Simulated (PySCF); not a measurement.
**Run report: C$_{4}$H$_{2}$F$_{3}$NS, NMR shielding calculation**

The run: NMR shielding calculation of C$_{4}$H$_{2}$F$_{3}$NS. Method and program: GIAO B97-2/Sadlej pVTZ NMR shielding, non-relativistic, gas phase (PySCF 2.14.0).

The geometry comes from this level: GFN2-xTB. It belongs to a series of runs on one base structure; here: B97-2/Sadlej pVTZ. Figures and captions count atoms from 1; the log counts them from 0 in places.

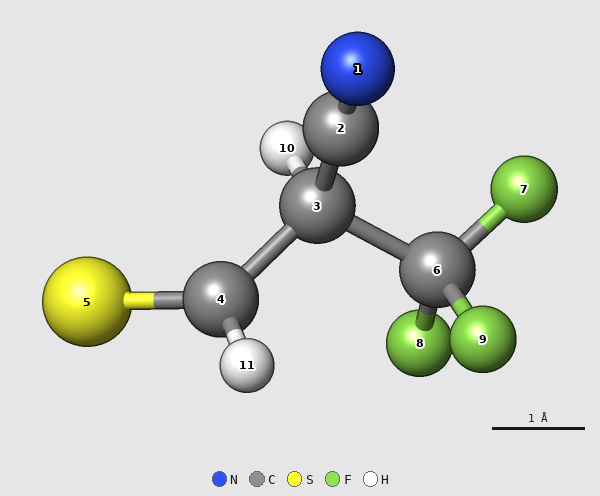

Figure 1. The structure as given in the input (ball-and-stick view, seen at a tilt; atoms are numbered from 1 in the order of the input). Bond lengths as drawn: C–C 1.45 to 1.54 Å, C–F 1.33 to 1.34 Å, C–H 1.09 to 1.10 Å, C–N 1.14 Å and C–S 1.61 Å.

Key numbers:

```json
{"quantity": "outcome", "value": "converged"}
{"quantity": "total energy", "value": "−906.072803 hartree"}
{"quantity": "HOMO", "value": "−7.36 eV"}
{"quantity": "LUMO", "value": "−3.48 eV"}
{"quantity": "dipole moment", "value": "2.11 D"}
{"quantity": "isotropic shielding, N", "value": "−39.1 ppm"}
{"quantity": "isotropic shielding, C", "value": "−42.9 to 137.2 ppm"}
{"quantity": "isotropic shielding, S", "value": "−675.5 ppm"}
{"quantity": "isotropic shielding, F", "value": "253.7 to 262.0 ppm"}
{"quantity": "isotropic shielding, H", "value": "20.6 to 27.2 ppm"}
{"quantity": "hardware", "value": "1 CPU thread, shared host"}
{"quantity": "wall time", "value": "37 s"}
{"quantity": "peak memory", "value": "1.1 GiB"}
```

Settings chosen away from the usual ones: B97-2/Sadlej pVTZ.

The input:
```
{"job": {"kind": "nmr", "xc": "B97-2", "basis": "Sadlej pVTZ", "pop": false}, "charge": 0, "multiplicity": 1}
N      0.672686     2.605264     0.346484
C      0.427122     1.493345     0.397779
C      0.140595     0.069954     0.445345
C      1.246298    -0.683700    -0.249162
S      2.236587    -1.686802     0.520105
C     -1.203528    -0.192664    -0.250885
F     -2.209780     0.438100     0.358221
F     -1.499294    -1.496997    -0.244361
F     -1.196068     0.200282    -1.526942
H      0.050843    -0.248664     1.491446
H      1.339964    -0.495447    -1.313993
```

The first line tells a small driver script what to run in PySCF; the rest is the geometry in Å.

Command:
```bash
OMP_NUM_THREADS=1 python <driver script> task.json out
```

Log:
```
coarse grid: 11528 points
cycle   1  E = -905.8430011201  dE =  1.597e+00  |g| = 1.051e+00  |ddm| = 2.665e+01
cycle   2  E = -905.1504476661  dE =  6.926e-01  |g| = 2.138e+00  |ddm| = 7.095e+00
cycle   3  E = -906.0342823088  dE = -8.838e-01  |g| = 3.473e-01  |ddm| = 4.227e+00
cycle   4  E = -906.0587638309  dE = -2.448e-02  |g| = 1.095e-01  |ddm| = 9.107e-01
cycle   5  E = -906.0614428777  dE = -2.679e-03  |g| = 1.844e-02  |ddm| = 2.862e-01
cycle   6  E = -906.0615164322  dE = -7.355e-05  |g| = 5.025e-03  |ddm| = 1.097e-01
cycle   7  E = -906.0615205203  dE = -4.088e-06  |g| = 2.949e-03  |ddm| = 2.009e-02
final grid: 113128 points
cycle   8  E = -906.0727770221  dE = -5.880e-05  |g| = 1.189e-02  |ddm| = 5.004e-01
cycle   9  E = -906.0727260036  dE =  5.102e-05  |g| = 1.870e-02  |ddm| = 7.233e-02
cycle  10  E = -906.0727996115  dE = -7.361e-05  |g| = 3.510e-03  |ddm| = 4.384e-02
cycle  11  E = -906.0728028164  dE = -3.205e-06  |g| = 6.696e-04  |ddm| = 1.005e-02
cycle  12  E = -906.0728028812  dE = -6.476e-08  |g| = 3.855e-04  |ddm| = 3.004e-03
cycle  13  E = -906.0728029114  dE = -3.021e-08  |g| = 1.106e-04  |ddm| = 9.468e-04
cycle  14  E = -906.0728029141  dE = -2.671e-09  |g| = 1.059e-05  |ddm| = 3.436e-04
cycle  15  E = -906.0728029141  dE = -3.138e-11  |g| = 3.193e-06  |ddm| = 6.500e-05
```

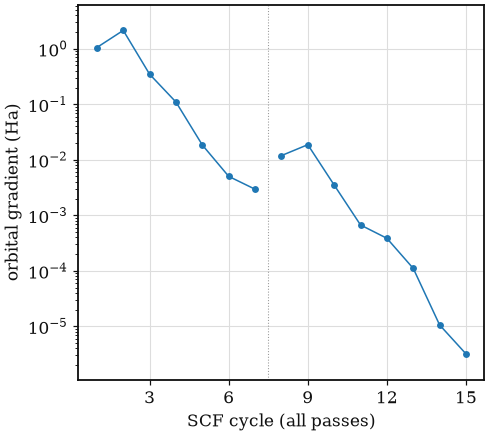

Figure 2. Convergence of the self-consistent field: orbital gradient against the SCF cycle. The dotted line marks the change from a coarse to the final integration grid. The first 7 cycles use a coarse grid, the final grid takes over at cycle 8, and the field converges after 15 cycles in all.

```
converged SCF energy = -906.0728029141

GIAO shielding tensors (ppm)
atom      isotropic    diamagn.    paramagn.     s11        s22        s33       span
  0 N      -39.144     312.336    -351.480   -201.870   -194.028    278.467    480.337
  1 C      100.668     307.140    -206.472      0.726     11.825    289.453    288.727
  2 C      137.200     203.520     -66.321    120.596    132.687    158.317     37.721
  3 C      -42.887     214.731    -257.617   -210.900    -65.714    147.954    358.854
  4 S     -675.494    1059.762   -1735.257  -2278.400   -437.365    689.282   2967.681
  5 C       60.618     283.426    -222.808     53.432     62.430     65.993     12.561
  6 F      253.749     447.373    -193.624    180.799    239.585    340.863    160.064
  7 F      257.768     445.186    -187.417    181.860    255.729    335.716    153.856
  8 F      262.021     452.642    -190.620    186.466    261.751    337.847    151.382
  9 H       27.234      28.572      -1.338     25.559     26.680     29.463      3.904
 10 H       20.565      43.054     -22.489     15.414     21.250     25.032      9.618
```

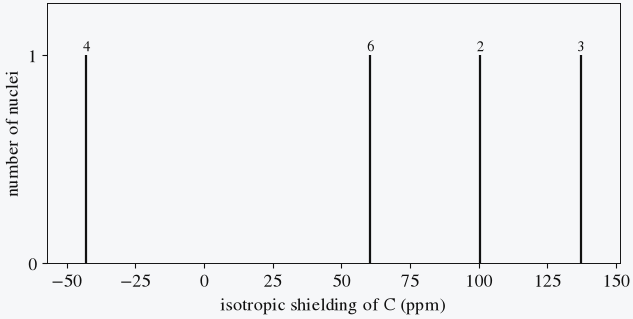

Figure 3. Isotropic shieldings of the carbon nuclei in this fixed geometry, labelled by atom number; shielding grows to the right, so chemical shift grows to the left. The least shielded is C4 (−42.9 ppm), the most shielded C3 (137.2 ppm).

Hardware used: one thread of Arm Neoverse V1. The machine was shared with other jobs.
